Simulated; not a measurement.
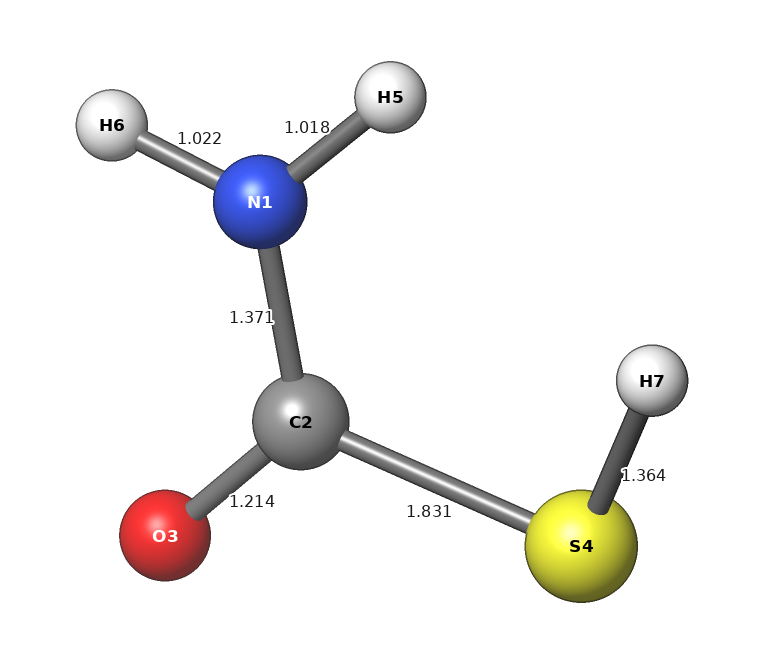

Bond lengths are marked in Å; every bond is drawn as one stick. The computed structure is the end point of a PBE-D4/def2-SVP optimisation. No frequency run is at hand to confirm it as a minimum.

### Assign a bond order to each marked bond.

N1–C2 single; N1–H5 single; N1–H6 single; C2–O3 double; C2–S4 single; S4–H7 single.

### Give the structure as SMILES.

NC(=O)S

The calculation behind this (7 atoms in its input) took 9.5 s of wall time on 2 threads of Arm Neoverse V2. The host was shared with other jobs. The program was a development build.
